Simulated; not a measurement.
CH5B: several calculations on one system

**1. Relaxation**

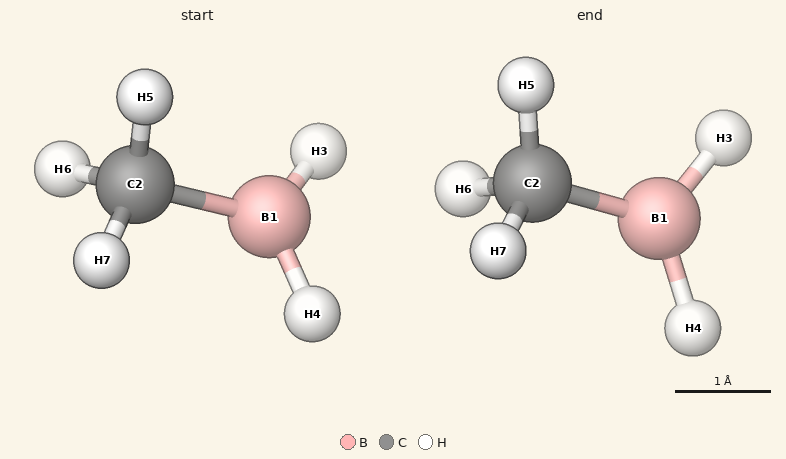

The structure of CH$_{5}$B before (left) and after (right) a relaxation, at one scale.

The picture is a ball-and-stick view, seen at a tilt.

The run was meant to prepare an end point of a later path (torsion) calculation, from a guessed geometry; whether the relaxed structure still is that end point isn't judged here.

Level of theory: RKS r2SCAN-D4/def2-SVP. Set-up: no spin polarisation; force threshold 0.015 eV/Å; at most 40 steps.

> Summarise the run.

The largest move after the best rigid fit is that of H4, 0.36 Å. By element the largest moves are H 0.36 Å, C 0.07 Å, B 0.07 Å. Some distances before and after: B1–H3 1.091 → 1.211 Å, B1–C2 1.613 → 1.552 Å, B1–H4 1.150 → 1.211 Å, C2–H5 1.093 → 1.100 Å. Bond angles that change, for instance: B1–C2–H6 108.7° → 102.2°, B1–C2–H5 109.2° → 115.6°, C2–B1–H4 115.5° → 121.0°. Among other motions, groups turn about B1–C2 by about 30°. After 7 accepted moves (10 points after the start) the energy has fallen by 7.72 kcal/mol. The largest force component goes from 4.2 to 0.0076 eV/Å. The line search rejected the trial steps at points 2, 6, 8 of the run, counted from 0. The run took 11 s on 1 thread of AMD EPYC 9R14 (Zen 4) (shared host), peak memory 0.12 GiB.

**2. Relaxation**

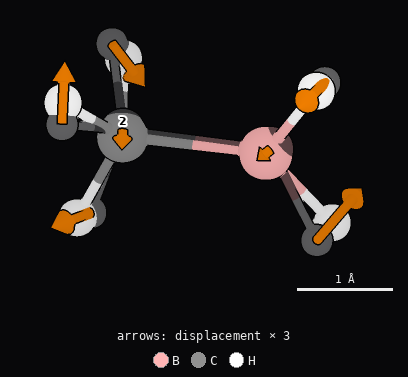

A relaxation of CH₅B. The starting structure is drawn faded, the final one solid; orange arrows show the displacements, magnified 3 times. The two geometries are superimposed by the best rigid fit.

A ball-and-stick model, seen at a tilt.

The run was meant to prepare an end point of a later path (torsion) calculation, from a guessed geometry; whether the relaxed structure still is that end point isn't judged here.

Method: RKS r2SCAN-D4/def2-SVP. (no spin polarisation; force threshold 0.015 eV/Å; at most 40 steps)

### What happened in the run?

An H atom moves most after the best rigid fit: 0.37 Å. Largest moves by element: H 0.37 Å, C 0.08 Å, B 0.07 Å. Some distances before and after: B–H 1.091 → 1.211 Å, B–C 1.613 → 1.552 Å, B–H 1.150 → 1.211 Å, C–H 1.093 → 1.114 Å. Bond angles that change, for instance: B–C–H 109.2° → 102.1°, B–C–H 108.7° → 115.7°, C–B–H 115.5° → 120.9°. Among other motions, groups turn about B–C by about 30°. Over 10 accepted moves (12 points after the start) the energy falls by 34.7 kJ/mol. The largest force component goes from 4.1 to 0.00081 eV/Å. The line search rejected the trial steps at points 6, 8 of the run, counted from 0. The forces were under the threshold at step 5 (counted from 0), but the run went on from there.

**3. Path**

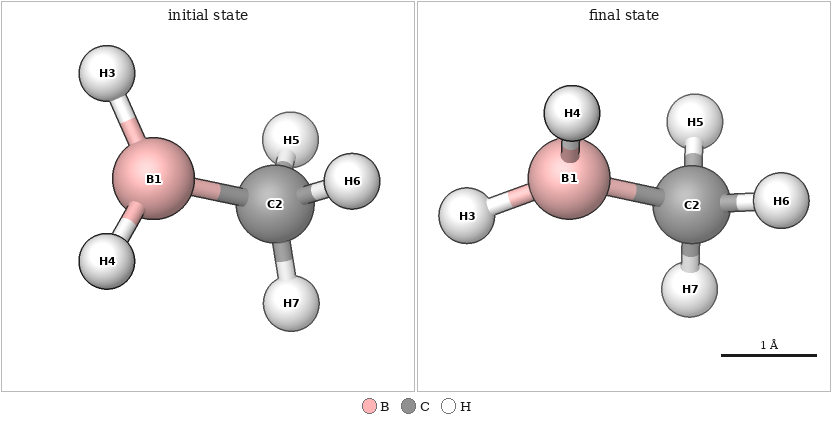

The two relaxed end points of a path for CH5B. The picture is a ball-and-stick view, seen at a tilt.

All numbers below come from an electronic-structure code, RKS r2SCAN-D4/def2-SVP.

Set-up: 5 movable images; climbing image; force threshold 0.05 eV/Å; iteration limit 60.

Start:
```xyz
7

B    -0.2464   -0.8512    0.0441
C     0.1392    0.6523    0.0155
H     0.3164   -1.6232    0.7885
H    -1.0623   -1.3000   -0.7304
H     0.5687    1.0514    0.9465
H     0.9702    0.6671   -0.7255
H    -0.6246    1.3356   -0.3843
```

End:
```xyz
7

B    -0.2474   -0.8511    0.0352
C     0.1313    0.6491   -0.0897
H    -0.9278   -1.2470    0.9556
H     0.1940   -1.6703   -0.7400
H     1.0684    0.7044    0.5091
H     0.4067    0.9887   -1.0993
H    -0.5641    1.3582    0.3835
```

### Predict the minimum-energy path and its barrier.

The two ends have the same energy, and the highest point, image 2, lies 1.01 kJ/mol above the start. The motion is a rotation about the B1–C2 bond by about 120°. No bond forms or breaks between the ends. Bond angles that change up to the highest image, for instance: B1–C2–H7 115.8° → 108.9°, B1–C2–H6 102.2° → 109.1°. The band converged in 8 iterations. The largest component of the band force went from 5.9 to 0.017 eV/Å. The climbing image converged on the top of the path. Its vibrational analysis gives one imaginary mode (174i cm⁻¹), as a transition state must have. So low a barrier is close to what the force threshold can resolve.

Energies of the converged images:

| image | path (Å) | E (kJ/mol) |
| --- | --- | --- |
| 0 | 0.00 | 0.00 |
| 1 | 0.32 | 0.53 |
| 2 | 0.64 | 1.01 |
| 3 | 1.10 | 0.15 |
| 4 | 1.56 | 0.55 |
| 5 | 2.02 | 0.86 |
| 6 | 2.49 | 0.00 |

The geometry at the top of the path:

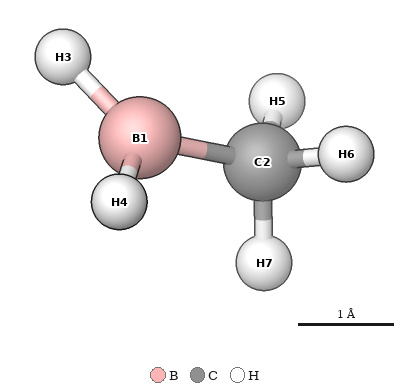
